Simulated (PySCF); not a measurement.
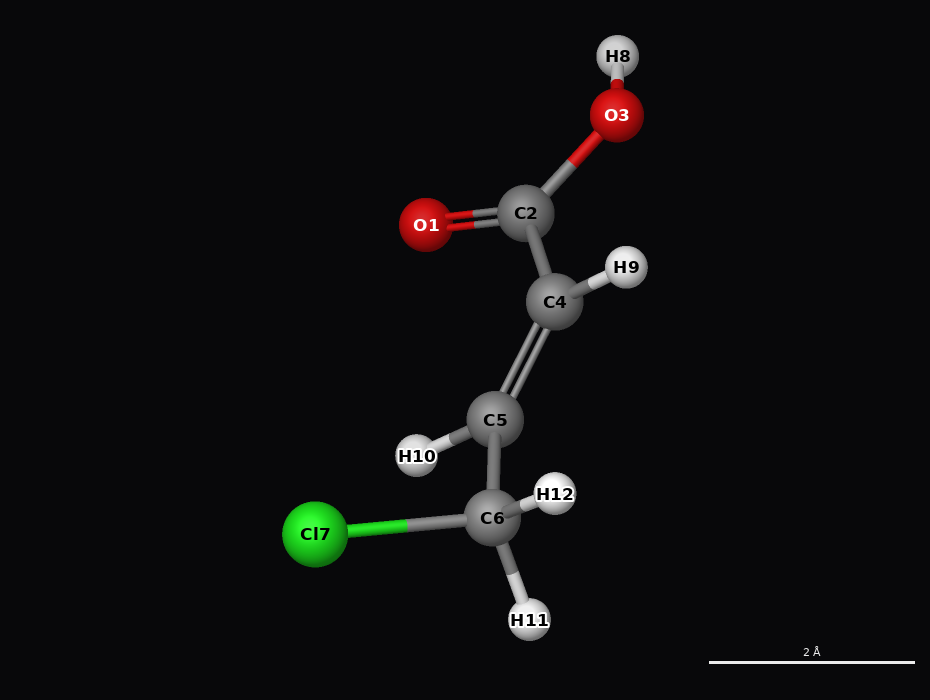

Geometry: a frame of a GFN2-xTB molecular-dynamics simulation, not a minimum.

Give these bond angles: O1–C2–C4, C2–O3–H8, C2–C4–C5, C2–C4–H9, O3–C2–C4, C4–C5–C6, C4–C5–H10, C5–C6–Cl7, C5–C6–H11, C5–C6–H12, Cl7–C6–H11, Cl7–C6–H12.

```json
{"angle": "O1–C2–C4", "degrees": "121.9"}
{"angle": "C2–O3–H8", "degrees": "116.1"}
{"angle": "C2–C4–C5", "degrees": "119.9"}
{"angle": "C2–C4–H9", "degrees": "118.4"}
{"angle": "O3–C2–C4", "degrees": "108.9"}
{"angle": "C4–C5–C6", "degrees": "129.3"}
{"angle": "C4–C5–H10", "degrees": "125.0"}
{"angle": "C5–C6–Cl7", "degrees": "106.2"}
{"angle": "C5–C6–H11", "degrees": "106.4"}
{"angle": "C5–C6–H12", "degrees": "120.9"}
{"angle": "Cl7–C6–H11", "degrees": "108.6"}
{"angle": "Cl7–C6–H12", "degrees": "107.1"}
```

The PBE0/pcSseg-1 NMR shielding run behind this (12 atoms in its input) needed 38 s of wall time on one thread (processor not recorded).
